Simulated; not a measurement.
# C5H8 (charge +1): single-point calculation

The run: single-point calculation of C5H8 (trans-1,3-Pentadiene), charge +1, multiplicity 2. Method and program: CAM-B3LYP/def2-SVP, UKS.

The geometry is that of the parent species in another charge or spin state. The geometry comes from this level: PBE0-D4/def2-TZVP.

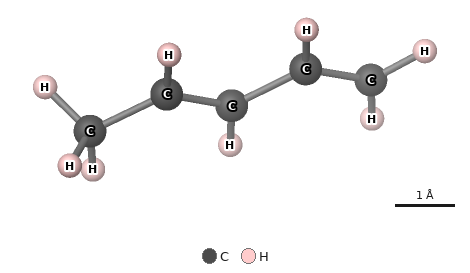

*The structure as given in the input (ball-and-stick view, seen at a tilt).*

Bond lengths as drawn: C–C 1.33 to 1.49 Å and C–H 1.08 to 1.10 Å.

Input file
```yaml
crystal:
  periodic: [false, false, false]
  atoms:
    - {symbol: C, position_ang: [-0.758060, 2.043110, -1.521230]}
    - {symbol: C, position_ang: [-0.501900, 1.414260, -0.374400]}
    - {symbol: C, position_ang: [-0.026830, 0.051100, -0.276790]}
    - {symbol: C, position_ang: [0.226930, -0.570240, 0.876690]}
    - {symbol: C, position_ang: [0.714830, -1.968530, 1.005770]}
    - {symbol: H, position_ang: [-0.618950, 1.549280, -2.477690]}
    - {symbol: H, position_ang: [-1.112770, 3.066110, -1.541210]}
    - {symbol: H, position_ang: [-0.652540, 1.940440, 0.566300]}
    - {symbol: H, position_ang: [0.126350, -0.482780, -1.213720]}
    - {symbol: H, position_ang: [0.068030, -0.021000, 1.803780]}
    - {symbol: H, position_ang: [0.016570, -2.577800, 1.589290]}
    - {symbol: H, position_ang: [0.844810, -2.439060, 0.029420]}
    - {symbol: H, position_ang: [1.673530, -2.004880, 1.533810]}
basis:
  gaussian:
    orbitals: def2-SVP
total_charge: 1
magnetization:
  spin_polarized: true
  initial_magnetization: 1
hamiltonian:
  xc: {name: CAM-B3LYP}
accuracy: high
output: {orbitals: {seedname: orbitals}}
```

Run as:
```bash
dft run molecule.yaml --threads 1 --pin off --max-ram 3480MiB --events-out events.jsonl --progress --plain --runs-dir runs
```

What the program printed
```
Functional definition: CAM-B3LYP
  name "CAM-B3LYP"
  parameter alpha = 0.19
  parameter beta = 0.46
  parameter omega = 0.33/bohr
  parameter ac = 0.81
  exchange = (1 - alpha - beta)*b88_x + beta*b88_x_sr(omega) + alpha*exact_x + beta*exact_x_lr(omega)
  correlation = (1 - ac)*vwn5_c + ac*lyp_c
2738 factors; integrals over basis functions are off by at most 1.3e-8 eV
490 factors; integrals over basis functions are off by at most 2.3e-9 eV
mean field evaluation 1: about -5291.9092 eV, gradient 3.6e1 eV
mean field evaluation 2: about -5295.1423 eV, gradient 2.6e1 eV
mean field evaluation 4: about -5298.6742 eV, gradient 1.6e0 eV
mean field evaluation 8: about -5298.9211 eV, gradient 2.1e-1 eV
mean field evaluation 16: about -5298.9223 eV, gradient 2.6e-3 eV
mean field evaluation 32: about -5298.9223 eV, gradient 8.7e-8 eV
mean field -5298.92232318 eV, -194.7318036382 hartree, gradient 8.7e-8 eV, S^2 0.776444; 0 other end points of the search recorded, 0 dependent functions left out
reference -5298.92234361 eV, -194.7318043891 hartree; 19, 18 occupied and 91, 92 virtual orbitals, 2738 factors
Total energy: -5298.92234361 eV, -194.7318043891 hartree
```

Results in brief

| quantity | value |
| --- | --- |
| outcome | converged |
| total energy | −194.731804 hartree |
| basis functions | 110 |
| ⟨S²⟩ | 0.776 |
| SCF solution under orbital rotations | stable |
| HOMO (either spin) | −14.54 eV |
| LUMO (either spin) | −9.30 eV |
| hardware | 1 thread of Arm Neoverse V2, 24 GiB of memory available, shared host |
| wall time | 20 s |
| peak memory | 0.63 GiB |
